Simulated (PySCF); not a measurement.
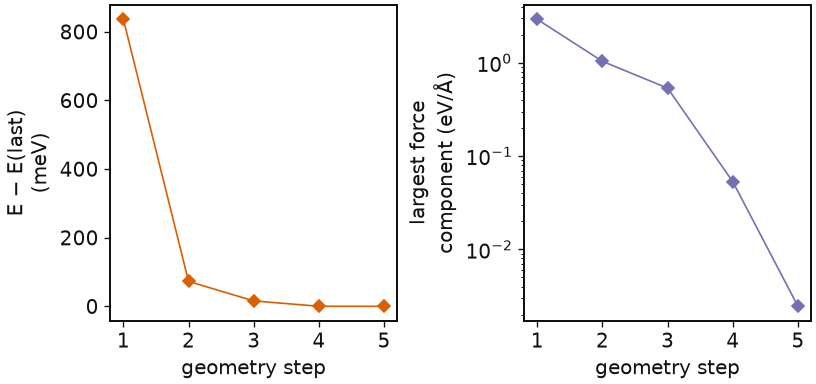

History of a geometry optimisation. The start has point group D4h, which is kept. A held symmetry can leave a saddle point.

System: MnF4 molecule, multiplicity 2.
Method: PySCF, UKS-based PBE0, Mn def2-SVP, F def2-SVP; non-relativistic Hamiltonian; density fitting.

### How did the optimisation end?

The optimisation met its thresholds at geometry 5, counting the start as the first. The energy fell by about 840 meV from the first step to the last. The largest force component goes from about 2.9 eV/Å at the start to 2.5 × 10⁻³ eV/Å at the end.

Time and hardware: the PySCF run behind this (5 atoms in its input) took 7.9 s on 4 threads (processor not recorded).
